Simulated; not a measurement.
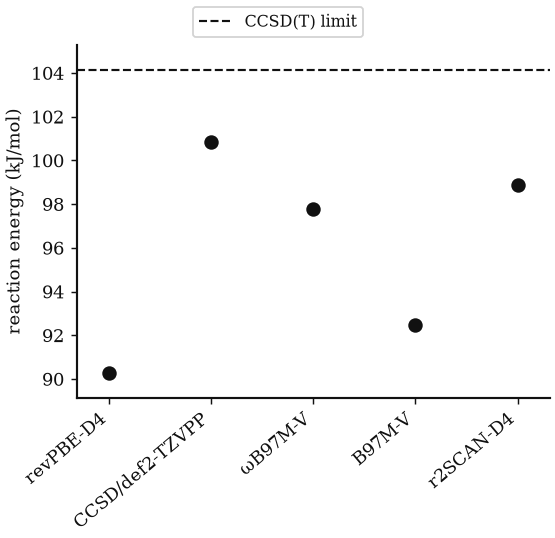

Electronic reaction energy of CH₆O₃Sn ([CH3][Sn]([OH])([OH])[OH]) + Al₂NH₅ ([AlH2][NH][AlH2]) → CH₇Al₂N (C[N]([AlH2])[AlH2]) + SnH₄O₃ ([OH][SnH]([OH])[OH]) (SMILES in brackets) at several levels (functionals in def2-TZVPP unless a basis is named), isolated molecules at PBE0-D4 triple-zeta geometries, minima by their frequencies, no zero-point or thermal terms. The line is frozen-core CCSD(T) at the basis limit (MP2 extrapolated from triple and quadruple zeta, plus CCSD(T) less MP2 in a smaller set). The distance of CCSD/def2-TZVPP to the limit includes basis error. Core potentials past Kr.

### Which level comes closest to the line (CCSD(T) limit), and which misses most?

Closest CCSD/def2-TZVPP (100.8 kJ/mol), against 104.2 kJ/mol; farthest revPBE-D4 (90.3 kJ/mol).

### What do zero-point energy and temperature add?

Zero-point change −3.8 kJ/mol; at 298.15 K and 1 bar the CCSD(T) limit plus thermal terms gives an enthalpy of reaction of 99.3 and a free energy of 99.1 kJ/mol (harmonic PBE0-D4 modes, ideal gas).

Known limits of this run: outer-core shells are correlated without core-valence functions, which makes the correlated values less sure; spin-orbit coupling is left out, and with Sn it can shift these values.
